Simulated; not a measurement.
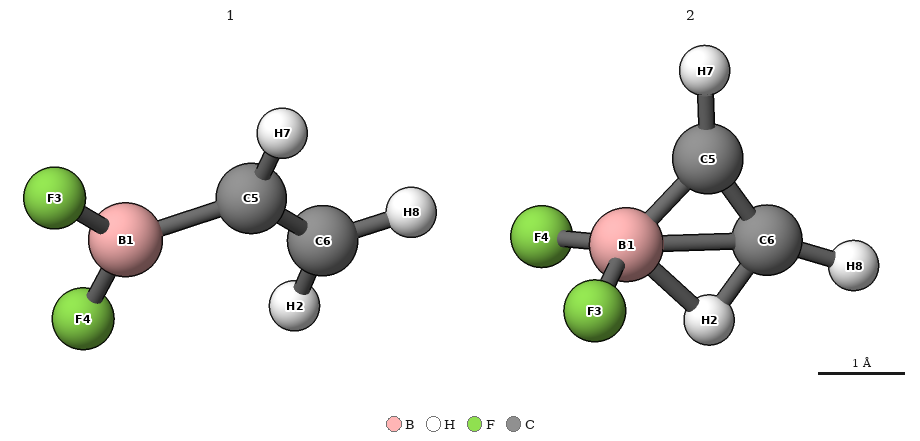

Two geometries of C₂H₃BF₂ (started from a transition state, displaced along its imaginary mode), drawn at one scale. One is the start of a relaxation, the other its converged end. Style: ball-and-stick. Shown from a free direction.

All numbers below come from RKS PBE0-D4/def2-TZVP. (force threshold 0.005 eV/Å; at most 200 steps)

> Which of the two is the end point?

Structure 1 is the relaxed one. Over 21 accepted moves (23 points after the start) the energy falls by 256.6 kJ/mol. Largest force component: 7.5 eV/Å at the start, 0.0026 eV/Å at the end. The line search rejected the trial steps at points 9, 19 of the run, counted from 0. F3 moves most after the best rigid fit: 1.61 Å. By element the largest moves are F 1.61 Å, H 0.99 Å, B 0.55 Å, C 0.47 Å. Among the contacts that change: B1–H2 1.452 → 2.730 Å, B1–C6 1.699 → 2.512 Å, B1–C5 1.385 → 1.543 Å, B1–F3 1.400 → 1.322 Å. Bonds break: B1–H2 (1.45 → 2.73 Å). Bond angles that change, for instance: B1–C5–C6 78.1° → 121.6°, C6–C5–H7 149.1° → 119.2°, C5–C6–H8 145.3° → 122.4°. Among other motions, groups turn about B1–C5 by about 90°. Cost: 42 s on 4 threads of Arm Neoverse V2, with other jobs on the host.
